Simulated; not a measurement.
**Molecular dynamics of ZnH₄SeO (part 1 of 3)**

ZnH₄SeO, computed with RKS B3LYP/def2-SVP.

It belongs to a series of runs on one base structure; here: dynamics from the highest image of the converged band. Figures and captions count atoms from 1; the log counts them from 0 in places.

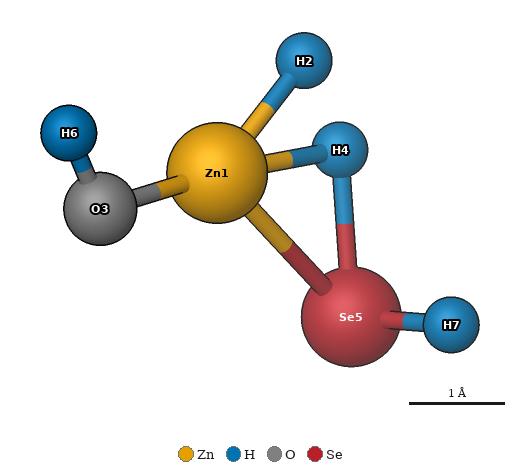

*The structure as given in the input (ball-and-stick view, seen at a tilt; atoms are numbered from 1 in the order of the input). Sticks mark near contacts.*

Results in brief

```tsv
quantity	value
outcome	finished
mean temperature over the second half	945 K
trajectory	200 steps, 100 fs
ensemble	nve
temperature in the input	300.0 K
time step	0.5 fs
potential energy (last step)	−115867.1163 eV
mean-field energy (last step)	−115867.1163 eV
largest force (length of the vector) (last step)	0.770 eV/Å
hardware	2 threads of AMD EPYC (Zen 5), 16 GiB of memory available, shared host
wall time	3.2 min (CPU time 6.1 min)
peak memory	0.24 GiB
```

So short a trajectory is not equilibrated.

Input
```yaml
crystal:
  periodic: [false, false, false]
  atoms:
    - { symbol: Zn, position_ang: [0.202664, -0.48229, 0.204757] }
    - { symbol: H, position_ang: [0.676727, 0.80387, 1.223086] }
    - { symbol: O, position_ang: [0.519087, -2.138677, -0.406635] }
    - { symbol: H, position_ang: [-0.244362, 1.243154, 0.744246] }
    - { symbol: Se, position_ang: [-1.659416, 1.280629, -0.342228] }
    - { symbol: H, position_ang: [1.307561, -2.528972, -0.0055] }
    - { symbol: H, position_ang: [-0.80236, 1.822286, -1.417626] }
basis:
  gaussian: { orbitals: def2-SVP }
hamiltonian:
  xc: b3lyp
md:
  timestep: 0.5
  n_steps: 200
  ensemble: nve
  temperature: 300.0
  initial_velocities: maxwell_boltzmann
  seed: 11574
```

Command:
```bash
dft run input.yaml --threads 2 --pin off --max-ram 3072MiB --backend cpu --events-out ev --progress --plain --runs-dir out
```

What the program printed
```
Engine: dft, x86_64-unknown-linux-gnu
Functional definition: B3LYP
  parameter a0 = 0.2
  parameter ax = 0.72
  parameter ac = 0.81
  exchange = (1 - a0 - ax)*slater_x + ax*b88_x + a0*exact_x
  correlation = (1 - ac)*vwn_rpa_c + ac*lyp_c
1004 factors; integrals over basis functions are off by at most 2.6e-4 eV
mean field evaluation 1: about -115859.2600 eV, gradient 6.5e1 eV
mean field evaluation 2: about -115794.2803 eV, gradient 1.7e2 eV
mean field evaluation 4: about -115866.0699 eV, gradient 1.6e1 eV
mean field evaluation 8: about -115866.4794 eV, gradient 6.2e-1 eV
mean field evaluation 16: about -115866.4807 eV, gradient 6.2e-5 eV
mean field -115866.48074641 eV, -4258.0146303091 hartree, gradient 6.2e-5 eV, S^2 0.000000; 0 other end points of the search recorded, 0 dependent functions left out
the calculation of the forces begins
reference -115866.48098885 eV, -4258.0146392187 hartree; 38, 38 occupied and 59, 59 virtual orbitals, 1004 factors
md step     0: t =     0.00 fs  T =   300.0 K  F+E_penalty+E_count = -115866.48074641 eV  E_kin = 0.193890 eV  conserved = -115866.28685641 eV  (28 SCF iters)
these checks for a lower state are left out or cut short: starts, cluster_reference, orbital_swaps, neighbouring_geometries, increment
1004 factors; integrals over basis functions are off by at most 2.6e-4 eV
mean field -115866.47937814 eV, -4258.0145800261 hartree, gradient 1.9e-5 eV, S^2 0.000000; 0 other end points of the search recorded, 0 dependent functions left out
the calculation of the forces begins
reference -115866.47962069 eV, -4258.0145889397 hartree; 38, 38 occupied and 59, 59 virtual orbitals, 1004 factors
md step     1: t =     0.50 fs  T =   297.9 K  F+E_penalty+E_count = -115866.47937814 eV  E_kin = 0.192516 eV  conserved = -115866.28686254 eV  (32 SCF iters)
[... from here on the SCF iterations and repeated set-up lines of each step are left out, up to the last step ...]
md step     2: t =     1.00 fs  T =   291.6 K  F+E_penalty+E_count = -115866.47532586 eV  E_kin = 0.188492 eV  conserved = -115866.28683405 eV  (32 SCF iters)
md step     3: t =     1.50 fs  T =   282.1 K  F+E_penalty+E_count = -115866.46912559 eV  E_kin = 0.182345 eV  conserved = -115866.28678078 eV  (32 SCF iters)
md step     4: t =     2.00 fs  T =   270.7 K  F+E_penalty+E_count = -115866.46168461 eV  E_kin = 0.174963 eV  conserved = -115866.28672204 eV  (32 SCF iters)
md step     5: t =     2.50 fs  T =   258.9 K  F+E_penalty+E_count = -115866.45397306 eV  E_kin = 0.167295 eV  conserved = -115866.28667763 eV  (32 SCF iters)
md step     6: t =     3.00 fs  T =   247.6 K  F+E_penalty+E_count = -115866.44670465 eV  E_kin = 0.160043 eV  conserved = -115866.28666126 eV  (32 SCF iters)
md step     7: t =     3.50 fs  T =   237.4 K  F+E_penalty+E_count = -115866.44012210 eV  E_kin = 0.153447 eV  conserved = -115866.28667535 eV  (32 SCF iters)
md step     8: t =     4.00 fs  T =   227.8 K  F+E_penalty+E_count = -115866.43396347 eV  E_kin = 0.147253 eV  conserved = -115866.28671007 eV  (32 SCF iters)
md step     9: t =     4.50 fs  T =   218.0 K  F+E_penalty+E_count = -115866.42762449 eV  E_kin = 0.140878 eV  conserved = -115866.28674614 eV  (32 SCF iters)
md step    10: t =     5.00 fs  T =   206.9 K  F+E_penalty+E_count = -115866.42046955 eV  E_kin = 0.133707 eV  conserved = -115866.28676212 eV  (32 SCF iters)
md step    11: t =     5.50 fs  T =   194.1 K  F+E_penalty+E_count = -115866.41217434 eV  E_kin = 0.125430 eV  conserved = -115866.28674460 eV  (32 SCF iters)
md step    12: t =     6.00 fs  T =   179.9 K  F+E_penalty+E_count = -115866.40293770 eV  E_kin = 0.116240 eV  conserved = -115866.28669732 eV  (32 SCF iters)
md step    13: t =     6.50 fs  T =   165.2 K  F+E_penalty+E_count = -115866.39342534 eV  E_kin = 0.106783 eV  conserved = -115866.28664233 eV  (32 SCF iters)
md step    14: t =     7.00 fs  T =   151.4 K  F+E_penalty+E_count = -115866.38443625 eV  E_kin = 0.097828 eV  conserved = -115866.28660827 eV  (32 SCF iters)
md step    15: t =     7.50 fs  T =   139.0 K  F+E_penalty+E_count = -115866.37646950 eV  E_kin = 0.089857 eV  conserved = -115866.28661207 eV  (25 SCF iters)
md step    16: t =     8.00 fs  T =   128.1 K  F+E_penalty+E_count = -115866.36946773 eV  E_kin = 0.082821 eV  conserved = -115866.28664678 eV  (25 SCF iters)
md step    17: t =     8.50 fs  T =   117.9 K  F+E_penalty+E_count = -115866.36291544 eV  E_kin = 0.076229 eV  conserved = -115866.28668647 eV  (25 SCF iters)
md step    18: t =     9.00 fs  T =   107.6 K  F+E_penalty+E_count = -115866.35622351 eV  E_kin = 0.069520 eV  conserved = -115866.28670382 eV  (29 SCF iters)
md step    19: t =     9.50 fs  T =    96.6 K  F+E_penalty+E_count = -115866.34914045 eV  E_kin = 0.062454 eV  conserved = -115866.28668662 eV  (25 SCF iters)
md step    20: t =    10.00 fs  T =    85.6 K  F+E_penalty+E_count = -115866.34194057 eV  E_kin = 0.055298 eV  conserved = -115866.28664291 eV  (24 SCF iters)
md step    21: t =    10.50 fs  T =    75.4 K  F+E_penalty+E_count = -115866.33530640 eV  E_kin = 0.048713 eV  conserved = -115866.28659376 eV  (25 SCF iters)
md step    22: t =    11.00 fs  T =    67.2 K  F+E_penalty+E_count = -115866.33000341 eV  E_kin = 0.043441 eV  conserved = -115866.28656222 eV  (24 SCF iters)
md step    23: t =    11.50 fs  T =    61.8 K  F+E_penalty+E_count = -115866.32652256 eV  E_kin = 0.039960 eV  conserved = -115866.28656280 eV  (25 SCF iters)
md step    24: t =    12.00 fs  T =    59.2 K  F+E_penalty+E_count = -115866.32485360 eV  E_kin = 0.038258 eV  conserved = -115866.28659600 eV  (24 SCF iters)
md step    25: t =    12.50 fs  T =    58.5 K  F+E_penalty+E_count = -115866.32447982 eV  E_kin = 0.037832 eV  conserved = -115866.28664773 eV  (25 SCF iters)
md step    26: t =    13.00 fs  T =    58.7 K  F+E_penalty+E_count = -115866.32460141 eV  E_kin = 0.037907 eV  conserved = -115866.28669416 eV  (25 SCF iters)
md step    27: t =    13.50 fs  T =    58.5 K  F+E_penalty+E_count = -115866.32450776 eV  E_kin = 0.037796 eV  conserved = -115866.28671168 eV  (25 SCF iters)
md step    28: t =    14.00 fs  T =    57.6 K  F+E_penalty+E_count = -115866.32394112 eV  E_kin = 0.037252 eV  conserved = -115866.28668906 eV  (25 SCF iters)
md step    29: t =    14.50 fs  T =    56.7 K  F+E_penalty+E_count = -115866.32326171 eV  E_kin = 0.036625 eV  conserved = -115866.28663632 eV  (25 SCF iters)
md step    30: t =    15.00 fs  T =    56.8 K  F+E_penalty+E_count = -115866.32328639 eV  E_kin = 0.036704 eV  conserved = -115866.28658196 eV  (25 SCF iters)
md step    31: t =    15.50 fs  T =    59.2 K  F+E_penalty+E_count = -115866.32484939 eV  E_kin = 0.038292 eV  conserved = -115866.28655721 eV  (25 SCF iters)
md step    32: t =    16.00 fs  T =    64.6 K  F+E_penalty+E_count = -115866.32833033 eV  E_kin = 0.041755 eV  conserved = -115866.28657558 eV  (24 SCF iters)
md step    33: t =    16.50 fs  T =    72.5 K  F+E_penalty+E_count = -115866.33345276 eV  E_kin = 0.046829 eV  conserved = -115866.28662414 eV  (24 SCF iters)
md step    34: t =    17.00 fs  T =    81.7 K  F+E_penalty+E_count = -115866.33948230 eV  E_kin = 0.052809 eV  conserved = -115866.28667302 eV  (25 SCF iters)
md step    35: t =    17.50 fs  T =    91.3 K  F+E_penalty+E_count = -115866.34567935 eV  E_kin = 0.058983 eV  conserved = -115866.28669592 eV  (25 SCF iters)
md step    36: t =    18.00 fs  T =   100.6 K  F+E_penalty+E_count = -115866.35170499 eV  E_kin = 0.065020 eV  conserved = -115866.28668450 eV  (25 SCF iters)
md step    37: t =    18.50 fs  T =   110.0 K  F+E_penalty+E_count = -115866.35775534 eV  E_kin = 0.071106 eV  conserved = -115866.28664968 eV  (25 SCF iters)
md step    38: t =    19.00 fs  T =   120.4 K  F+E_penalty+E_count = -115866.36439657 eV  E_kin = 0.077784 eV  conserved = -115866.28661269 eV  (25 SCF iters)
md step    39: t =    19.50 fs  T =   132.5 K  F+E_penalty+E_count = -115866.37223257 eV  E_kin = 0.085639 eV  conserved = -115866.28659365 eV  (25 SCF iters)
md step    40: t =    20.00 fs  T =   147.0 K  F+E_penalty+E_count = -115866.38158319 eV  E_kin = 0.094980 eV  conserved = -115866.28660315 eV  (25 SCF iters)
md step    41: t =    20.50 fs  T =   163.5 K  F+E_penalty+E_count = -115866.39230899 eV  E_kin = 0.105670 eV  conserved = -115866.28663893 eV  (32 SCF iters)
md step    42: t =    21.00 fs  T =   181.3 K  F+E_penalty+E_count = -115866.40384107 eV  E_kin = 0.117154 eV  conserved = -115866.28668668 eV  (29 SCF iters)
md step    43: t =    21.50 fs  T =   199.1 K  F+E_penalty+E_count = -115866.41540078 eV  E_kin = 0.128675 eV  conserved = -115866.28672617 eV  (32 SCF iters)
md step    44: t =    22.00 fs  T =   216.0 K  F+E_penalty+E_count = -115866.42632147 eV  E_kin = 0.139583 eV  conserved = -115866.28673865 eV  (32 SCF iters)
md step    45: t =    22.50 fs  T =   231.5 K  F+E_penalty+E_count = -115866.43633998 eV  E_kin = 0.149623 eV  conserved = -115866.28671726 eV  (32 SCF iters)
md step    46: t =    23.00 fs  T =   246.1 K  F+E_penalty+E_count = -115866.44570811 eV  E_kin = 0.159036 eV  conserved = -115866.28667248 eV  (32 SCF iters)
md step    47: t =    23.50 fs  T =   260.6 K  F+E_penalty+E_count = -115866.45504314 eV  E_kin = 0.168414 eV  conserved = -115866.28662877 eV  (32 SCF iters)
md step    48: t =    24.00 fs  T =   276.0 K  F+E_penalty+E_count = -115866.46497384 eV  E_kin = 0.178363 eV  conserved = -115866.28661063 eV  (32 SCF iters)
md step    49: t =    24.50 fs  T =   292.7 K  F+E_penalty+E_count = -115866.47578194 eV  E_kin = 0.189154 eV  conserved = -115866.28662790 eV  (32 SCF iters)
md step    50: t =    25.00 fs  T =   310.4 K  F+E_penalty+E_count = -115866.48725954 eV  E_kin = 0.200590 eV  conserved = -115866.28666974 eV  (32 SCF iters)
md step    51: t =    25.50 fs  T =   328.3 K  F+E_penalty+E_count = -115866.49886978 eV  E_kin = 0.212157 eV  conserved = -115866.28671248 eV  (31 SCF iters)
md step    52: t =    26.00 fs  T =   345.6 K  F+E_penalty+E_count = -115866.51009515 eV  E_kin = 0.223360 eV  conserved = -115866.28673493 eV  (32 SCF iters)
md step    53: t =    26.50 fs  T =   362.1 K  F+E_penalty+E_count = -115866.52074833 eV  E_kin = 0.234019 eV  conserved = -115866.28672961 eV  (31 SCF iters)
md step    54: t =    27.00 fs  T =   378.1 K  F+E_penalty+E_count = -115866.53107328 eV  E_kin = 0.244368 eV  conserved = -115866.28670574 eV  (32 SCF iters)
md step    55: t =    27.50 fs  T =   394.4 K  F+E_penalty+E_count = -115866.54160049 eV  E_kin = 0.254918 eV  conserved = -115866.28668266 eV  (32 SCF iters)
md step    56: t =    28.00 fs  T =   411.8 K  F+E_penalty+E_count = -115866.55284596 eV  E_kin = 0.266165 eV  conserved = -115866.28668101 eV  (31 SCF iters)
md step    57: t =    28.50 fs  T =   430.6 K  F+E_penalty+E_count = -115866.56498649 eV  E_kin = 0.278271 eV  conserved = -115866.28671535 eV  (31 SCF iters)
md step    58: t =    29.00 fs  T =   450.0 K  F+E_penalty+E_count = -115866.57762982 eV  E_kin = 0.290840 eV  conserved = -115866.28678985 eV  (31 SCF iters)
md step    59: t =    29.50 fs  T =   468.6 K  F+E_penalty+E_count = -115866.58975765 eV  E_kin = 0.302861 eV  conserved = -115866.28689681 eV  (31 SCF iters)
md step    60: t =    30.00 fs  T =   484.1 K  F+E_penalty+E_count = -115866.59987428 eV  E_kin = 0.312861 eV  conserved = -115866.28701363 eV  (31 SCF iters)
md step    61: t =    30.50 fs  T =   494.0 K  F+E_penalty+E_count = -115866.60636404 eV  E_kin = 0.319256 eV  conserved = -115866.28710831 eV  (29 SCF iters)
md step    62: t =    31.00 fs  T =   496.4 K  F+E_penalty+E_count = -115866.60798939 eV  E_kin = 0.320842 eV  conserved = -115866.28714711 eV  (32 SCF iters)
md step    63: t =    31.50 fs  T =   490.9 K  F+E_penalty+E_count = -115866.60440471 eV  E_kin = 0.317299 eV  conserved = -115866.28710522 eV  (32 SCF iters)
md step    64: t =    32.00 fs  T =   478.9 K  F+E_penalty+E_count = -115866.59651008 eV  E_kin = 0.309530 eV  conserved = -115866.28697960 eV  (30 SCF iters)
md step    65: t =    32.50 fs  T =   463.7 K  F+E_penalty+E_count = -115866.58646584 eV  E_kin = 0.299671 eV  conserved = -115866.28679504 eV  (31 SCF iters)
md step    66: t =    33.00 fs  T =   449.8 K  F+E_penalty+E_count = -115866.57728159 eV  E_kin = 0.290681 eV  conserved = -115866.28660022 eV  (32 SCF iters)
md step    67: t =    33.50 fs  T =   441.9 K  F+E_penalty+E_count = -115866.57204903 eV  E_kin = 0.285595 eV  conserved = -115866.28645425 eV  (32 SCF iters)
md step    68: t =    34.00 fs  T =   443.5 K  F+E_penalty+E_count = -115866.57304589 eV  E_kin = 0.286642 eV  conserved = -115866.28640423 eV  (32 SCF iters)
md step    69: t =    34.50 fs  T =   455.8 K  F+E_penalty+E_count = -115866.58103584 eV  E_kin = 0.294569 eV  conserved = -115866.28646702 eV  (32 SCF iters)
md step    70: t =    35.00 fs  T =   477.2 K  F+E_penalty+E_count = -115866.59503829 eV  E_kin = 0.308417 eV  conserved = -115866.28662103 eV  (32 SCF iters)
md step    71: t =    35.50 fs  T =   504.2 K  F+E_penalty+E_count = -115866.61266931 eV  E_kin = 0.325853 eV  conserved = -115866.28681626 eV  (32 SCF iters)
md step    72: t =    36.00 fs  T =   532.1 K  F+E_penalty+E_count = -115866.63090632 eV  E_kin = 0.343911 eV  conserved = -115866.28699543 eV  (32 SCF iters)
md step    73: t =    36.50 fs  T =   556.8 K  F+E_penalty+E_count = -115866.64695842 eV  E_kin = 0.359843 eV  conserved = -115866.28711587 eV  (32 SCF iters)
md step    74: t =    37.00 fs  T =   575.2 K  F+E_penalty+E_count = -115866.65891832 eV  E_kin = 0.371757 eV  conserved = -115866.28716164 eV  (32 SCF iters)
md step    75: t =    37.50 fs  T =   586.2 K  F+E_penalty+E_count = -115866.66602169 eV  E_kin = 0.378881 eV  conserved = -115866.28714045 eV  (32 SCF iters)
md step    76: t =    38.00 fs  T =   590.2 K  F+E_penalty+E_count = -115866.66854631 eV  E_kin = 0.381473 eV  conserved = -115866.28707300 eV  (32 SCF iters)
md step    77: t =    38.50 fs  T =   588.8 K  F+E_penalty+E_count = -115866.66751239 eV  E_kin = 0.380532 eV  conserved = -115866.28698038 eV  (32 SCF iters)
md step    78: t =    39.00 fs  T =   584.1 K  F+E_penalty+E_count = -115866.66436710 eV  E_kin = 0.377490 eV  conserved = -115866.28687677 eV  (32 SCF iters)
md step    79: t =    39.50 fs  T =   578.7 K  F+E_penalty+E_count = -115866.66076185 eV  E_kin = 0.373992 eV  conserved = -115866.28676953 eV  (32 SCF iters)
md step    80: t =    40.00 fs  T =   575.2 K  F+E_penalty+E_count = -115866.65842766 eV  E_kin = 0.371764 eV  conserved = -115866.28666403 eV  (29 SCF iters)
md step    81: t =    40.50 fs  T =   576.4 K  F+E_penalty+E_count = -115866.65907196 eV  E_kin = 0.372502 eV  conserved = -115866.28656988 eV  (32 SCF iters)
md step    82: t =    41.00 fs  T =   584.4 K  F+E_penalty+E_count = -115866.66420100 eV  E_kin = 0.377695 eV  conserved = -115866.28650619 eV  (32 SCF iters)
md step    83: t =    41.50 fs  T =   600.9 K  F+E_penalty+E_count = -115866.67482344 eV  E_kin = 0.388329 eV  conserved = -115866.28649401 eV  (32 SCF iters)
md step    84: t =    42.00 fs  T =   626.0 K  F+E_penalty+E_count = -115866.69112532 eV  E_kin = 0.404577 eV  conserved = -115866.28654795 eV  (32 SCF iters)
md step    85: t =    42.50 fs  T =   658.5 K  F+E_penalty+E_count = -115866.71226667 eV  E_kin = 0.425605 eV  conserved = -115866.28666190 eV  (32 SCF iters)
md step    86: t =    43.00 fs  T =   695.7 K  F+E_penalty+E_count = -115866.73645537 eV  E_kin = 0.449639 eV  conserved = -115866.28681623 eV  (32 SCF iters)
md step    87: t =    43.50 fs  T =   733.9 K  F+E_penalty+E_count = -115866.76127523 eV  E_kin = 0.474295 eV  conserved = -115866.28698026 eV  (32 SCF iters)
md step    88: t =    44.00 fs  T =   769.0 K  F+E_penalty+E_count = -115866.78416119 eV  E_kin = 0.497035 eV  conserved = -115866.28712576 eV  (32 SCF iters)
md step    89: t =    44.50 fs  T =   797.8 K  F+E_penalty+E_count = -115866.80284839 eV  E_kin = 0.515618 eV  conserved = -115866.28723086 eV  (32 SCF iters)
md step    90: t =    45.00 fs  T =   817.6 K  F+E_penalty+E_count = -115866.81571384 eV  E_kin = 0.528434 eV  conserved = -115866.28727965 eV  (32 SCF iters)
md step    91: t =    45.50 fs  T =   827.4 K  F+E_penalty+E_count = -115866.82201143 eV  E_kin = 0.534750 eV  conserved = -115866.28726117 eV  (32 SCF iters)
md step    92: t =    46.00 fs  T =   827.6 K  F+E_penalty+E_count = -115866.82202170 eV  E_kin = 0.534851 eV  conserved = -115866.28717104 eV  (32 SCF iters)
md step    93: t =    46.50 fs  T =   820.2 K  F+E_penalty+E_count = -115866.81708922 eV  E_kin = 0.530070 eV  conserved = -115866.28701872 eV  (32 SCF iters)
md step    94: t =    47.00 fs  T =   808.6 K  F+E_penalty+E_count = -115866.80945322 eV  E_kin = 0.522619 eV  conserved = -115866.28683420 eV  (32 SCF iters)
md step    95: t =    47.50 fs  T =   797.0 K  F+E_penalty+E_count = -115866.80178486 eV  E_kin = 0.515119 eV  conserved = -115866.28666607 eV  (31 SCF iters)
md step    96: t =    48.00 fs  T =   789.0 K  F+E_penalty+E_count = -115866.79646927 eV  E_kin = 0.509903 eV  conserved = -115866.28656675 eV  (31 SCF iters)
md step    97: t =    48.50 fs  T =   786.5 K  F+E_penalty+E_count = -115866.79485887 eV  E_kin = 0.508292 eV  conserved = -115866.28656722 eV  (31 SCF iters)
md step    98: t =    49.00 fs  T =   789.4 K  F+E_penalty+E_count = -115866.79684235 eV  E_kin = 0.510181 eV  conserved = -115866.28666162 eV  (31 SCF iters)
md step    99: t =    49.50 fs  T =   795.5 K  F+E_penalty+E_count = -115866.80094862 eV  E_kin = 0.514138 eV  conserved = -115866.28681106 eV  (29 SCF iters)
md step   100: t =    50.00 fs  T =   801.4 K  F+E_penalty+E_count = -115866.80491596 eV  E_kin = 0.517949 eV  conserved = -115866.28696652 eV  (31 SCF iters)
md step   101: t =    50.50 fs  T =   803.5 K  F+E_penalty+E_count = -115866.80641158 eV  E_kin = 0.519321 eV  conserved = -115866.28709019 eV  (33 SCF iters)
md step   102: t =    51.00 fs  T =   799.1 K  F+E_penalty+E_count = -115866.80360001 eV  E_kin = 0.516438 eV  conserved = -115866.28716153 eV  (33 SCF iters)
```
